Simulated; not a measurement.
# Pair distribution of 76SiO₂–18Al₂O₃–5BaO (mol %) glass

A 76SiO₂–18Al₂O₃–5BaO (mol %) glass at 2.76 g/cm³. 252 atoms were melted at 4000 K with the pair potential of Pedone and co-workers (2006) and cooled to 300 K at 50 K/ps, and the energy was minimised. g(r) compares the number of pairs at each distance with that of a uniform spread of atoms, here smoothed by 0.07 Å. Other pairs aren't drawn.

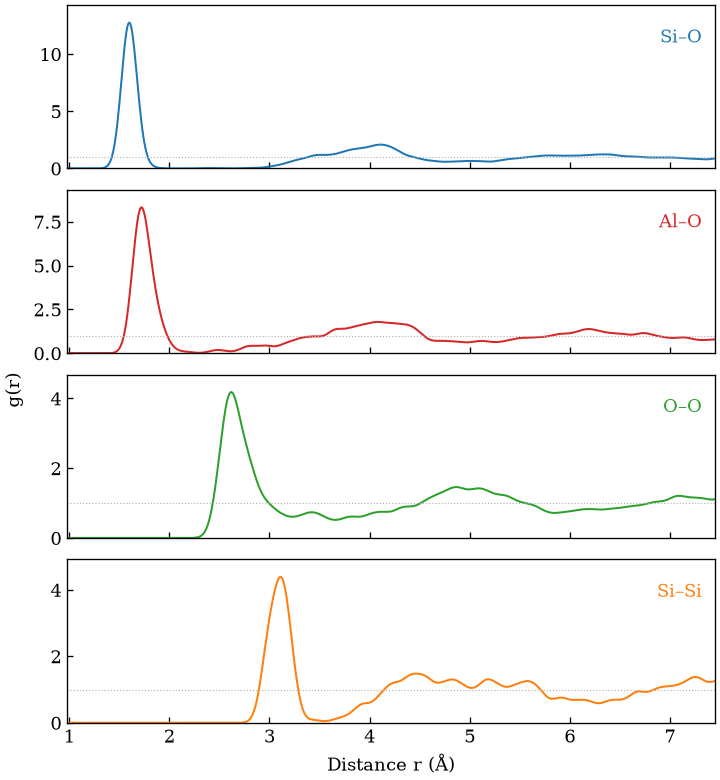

The Si–O bonds average 1.61 Å, with a spread of 0.04 Å, and no Si–O pair lies between 1.85 and 2.40 Å, so neighbours can be counted without a choice of cutoff: every Si atom has four. The first O–O peak is at 2.62 Å, 1.63 times the bond length; in a regular tetrahedron the edge is 1.63 times the distance from the centre to a corner. The Al–O bonds average 1.77 Å, with a spread of 0.09 Å. Any cutoff between 2.17 and 2.44 Å counts the same neighbours: 4.00 for each Al atom on average. Beyond 7.5 Å, half the width of the box, the cell's own copies would show.

Values given without a source come from calculations.

The run (SCF, PBE, Ba2Al14Si29O81, 252 atoms, k-mesh 1×1×1, cutoff 420 eV) took 45 s on 16 threads of Arm Neoverse V1, shared host.
